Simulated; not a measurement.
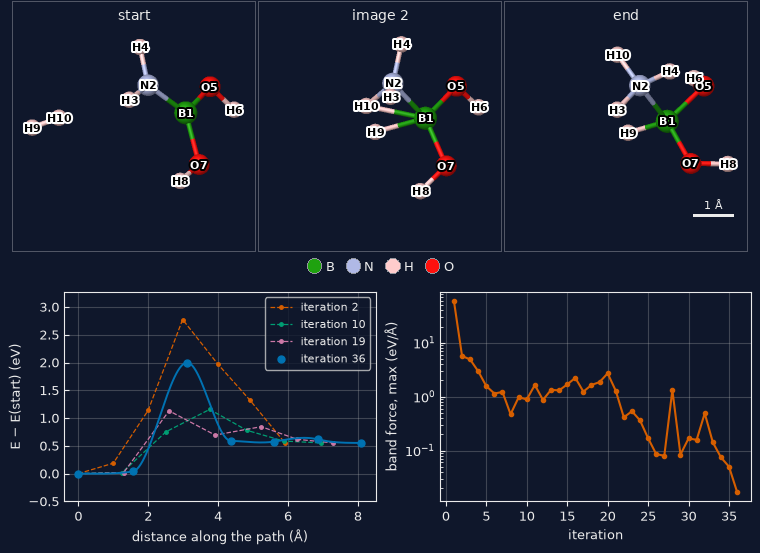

NEB run on BNH6O2, made up of BNH4O2 and H$_{2}$. Images are numbered from 0 (start) to 6 (end). The plot follows the band through its iterations. A ball-and-stick model, seen at a tilt.

Theory: RKS r2SCANh-D4/def2-SVP. Run with 5 movable images; climbing image; force threshold 0.05 eV/Å; iteration limit 60; starting path through a guess of the saddle point.

### Did the band converge, and can the barrier be trusted?

The run is converged, with reservations. The band converged in 36 iterations. The largest component of the band force went from 59 to 0.017 eV/Å. The climbing image converged on the top of the path. Its vibrational analysis gives one imaginary mode (1432i cm⁻¹), as a transition state must have. The first iteration put the highest image at 13.27 eV. The highest point, image 2, lies 2.00 eV above the start and 1.45 eV above the end; the end is at +0.55 eV relative to the start.

Limits of the set-up: the start holds two separate molecules, 2.7 Å apart at their closest, whose relative position is a soft coordinate.

The run took 6.1 min on 2 threads of Arm Neoverse V2 (shared host), peak memory 0.18 GiB.
